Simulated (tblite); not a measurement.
SiH$_{3}$Se: frequency calculation

SiH$_{3}$Se, multiplicity 2, SMILES [SiH3][Se], computed with GFN2-xTB harmonic vibrations, gas phase (tblite 0.8.0).

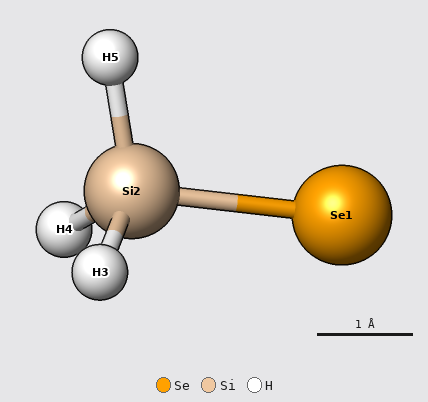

Figure 1. The structure (ball-and-stick view, seen at a tilt; atoms are numbered from 1 in the order of the input).

### Key numbers

- outcome: converged
- total energy: −175.1653 eV
- zero-point energy: 15.1180 kcal/mol
- hardware: 1 CPU thread, shared host
- peak memory: 0.45 GiB

### Input
```
{"job": {"kind": "ir", "xc": "GFN2-xTB", "basis": "xTB"}, "charge": 0, "multiplicity": 2}
Se     0.368737     0.083232    -1.434441
Si    -1.583103    -0.491741    -0.442583
H     -1.319835    -1.656539     0.393025
H     -2.536303    -0.799210    -1.500980
H     -2.019643     0.648136     0.353579
```

The first line tells a small driver script what to run in tblite; the rest is the geometry in Å.

Launch command:
```bash
OMP_NUM_THREADS=1 python <driver script> task.json out
```

### Output
```
mode    cm-1     km/mol
  1     372.3     21.67
  2     498.3     38.75
  3     499.1     38.94
  4     756.1    663.88
  5     764.4    143.33
  6     764.4    143.50
  7    2304.1    277.73
  8    2305.8    278.36
  9    2310.8     83.25
ZPE 63.254  H(298)-E 75.949  G(298)-E -5.474 kJ/mol  S 273.09 J/(mol K)
```

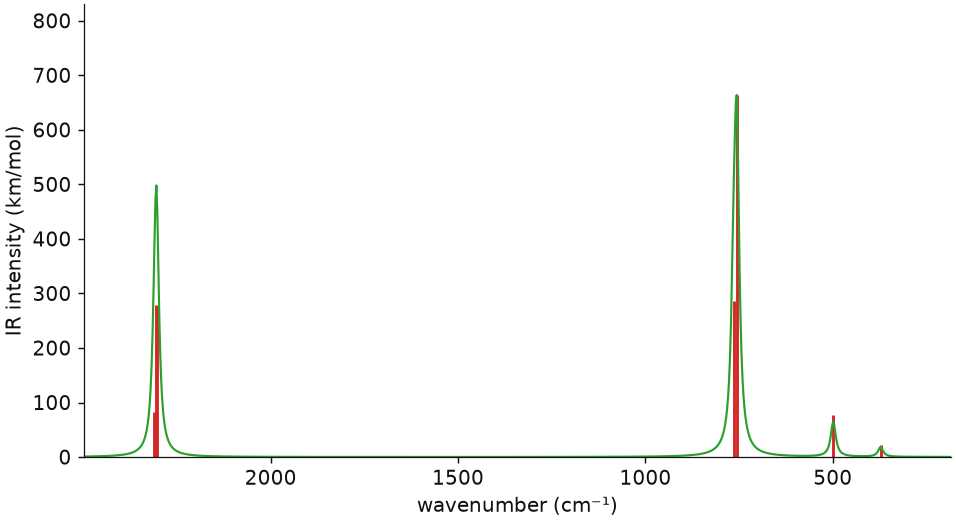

Figure 2. Harmonic infrared spectrum, unscaled: sticks (degenerate modes added up, dark ones marked on the axis) with a Lorentzian envelope of 16 cm⁻¹ full width, scaled to the tallest stick. 9 modes from 372 to 2311 cm⁻¹, none imaginary. The strongest line is at 756 cm⁻¹ (664 km/mol). All modes, in cm⁻¹ (km/mol): 372 (22), 498 (39), 499 (39), 756 (664), 764 (143), 764 (144), 2304 (278), 2306 (278), 2311 (83).

The GFN2-xTB harmonic vibrations run behind this (5 atoms in its input) took 0.08 s on one thread of Arm Neoverse V2. The machine was shared with other jobs, which can slow a run.
